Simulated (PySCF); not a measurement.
C₄H₉FGeSi

```json
{"atom": "C", "x (Å)": "2.2949", "y (Å)": "-0.6545", "z (Å)": "0.1449"}
{"atom": "C", "x (Å)": "0.8510", "y (Å)": "-0.2565", "z (Å)": "0.0648"}
{"atom": "C", "x (Å)": "-0.1105", "y (Å)": "-1.1535", "z (Å)": "-0.1672"}
{"atom": "C", "x (Å)": "-1.5747", "y (Å)": "-0.8707", "z (Å)": "-0.2767"}
{"atom": "Ge", "x (Å)": "-1.9060", "y (Å)": "1.0670", "z (Å)": "0.1253"}
{"atom": "F", "x (Å)": "-2.6456", "y (Å)": "1.6909", "z (Å)": "-1.3825"}
{"atom": "Si", "x (Å)": "0.3896", "y (Å)": "1.5587", "z (Å)": "0.3014"}
{"atom": "H", "x (Å)": "2.7161", "y (Å)": "-0.3516", "z (Å)": "1.1027"}
{"atom": "H", "x (Å)": "2.8678", "y (Å)": "-0.1549", "z (Å)": "-0.6353"}
{"atom": "H", "x (Å)": "2.4180", "y (Å)": "-1.7306", "z (Å)": "0.0335"}
{"atom": "H", "x (Å)": "0.1631", "y (Å)": "-2.1982", "z (Å)": "-0.2973"}
{"atom": "H", "x (Å)": "-1.9112", "y (Å)": "-1.1107", "z (Å)": "-1.2894"}
{"atom": "H", "x (Å)": "-2.1206", "y (Å)": "-1.5475", "z (Å)": "0.3858"}
{"atom": "H", "x (Å)": "-3.1398", "y (Å)": "1.2426", "z (Å)": "1.0165"}
{"atom": "H", "x (Å)": "0.7952", "y (Å)": "2.0518", "z (Å)": "1.6202"}
{"atom": "H", "x (Å)": "0.9051", "y (Å)": "2.4267", "z (Å)": "-0.7582"}
```

Geometry: GFN2-xTB.

Level of theory: CAM-B3LYP/def2-SVPD, SCF density, gas phase in PySCF 2.14.0.

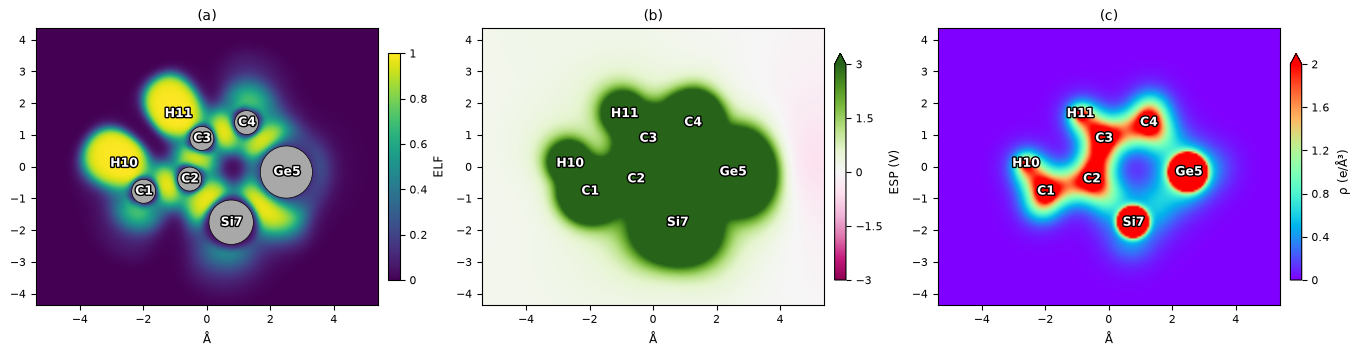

Figure 1. (a) ELF; (b) electrostatic potential; (c) total electron density on the plane of atoms C2, C3 and C4. Grey discs cover the atomic cores in the ELF map.

**Interpret the plot.**

The plane passes through C, Ge, Si and H nuclei.
C–C (1.34 Å): the density is about 2.3 e/Å³ at the midpoint; the ELF peaks at about 0.90 between the atoms (a short, multiple covalent bond).
C–Si (1.89 Å): ρ is about 0.95 e/Å³ halfway; the ELF peaks at about 0.95 between the atoms (localised, covalent bonding).
C–Ge (2.01 Å): ρ is about 0.83 e/Å³ halfway; the ELF peaks at about 0.95 in the valence shell of C, 0.8 Å from its nucleus, and is about 0.75 at the midpoint.
Si–Ge (2.35 Å): ρ is about 0.63 e/Å³ halfway; the ELF peaks at about 0.95 between the atoms, as expected for a shared electron pair.
C–H (1.09 Å): ρ at the midpoint is about 2 e/Å³; the ELF climbs to about 1 towards the hydrogen, as it does in any bond to H: an ordinary covalent bond to hydrogen.
In this plane, outside the dense part of the molecule, the potential is most negative (−0.5 V) near H14, which lies off the plane.

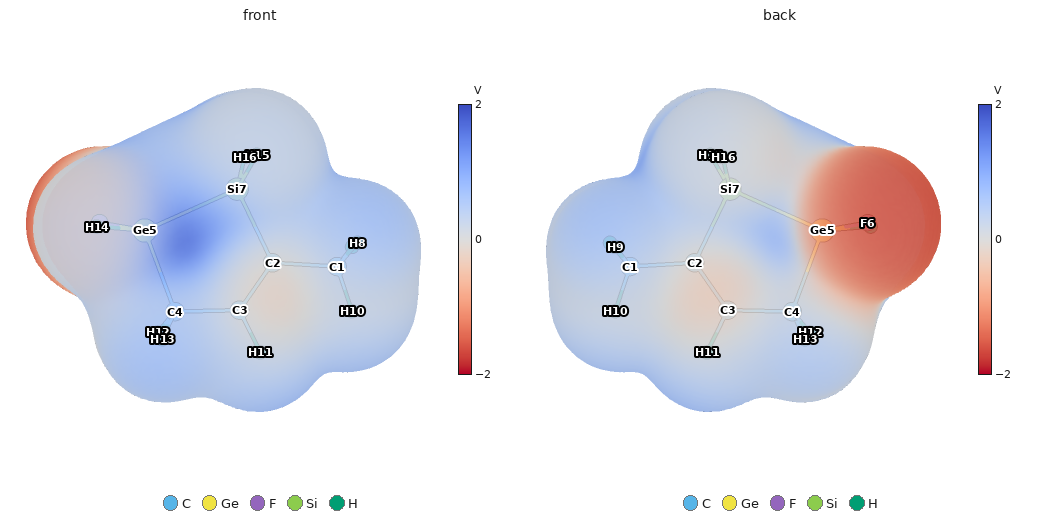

Figure 2. The electrostatic potential painted on the density surface at 0.001 e/bohr³, seen from the front and from behind; red is negative and blue positive.

**Describe the electrostatic potential map.**

The most negative region (about −1.6 V) lies over F6, the most positive (about +1.4 V) over Ge5.

**How polar is the molecule by this calculation?**

Its dipole moment is 3.30 D.

The TDDFT CAM-B3LYP/def2-SVPD run behind this (16 atoms in its input) needed 91 s on one thread of Arm Neoverse V1, with a peak memory of 1.1 GiB. The host was shared, so the time is rough.
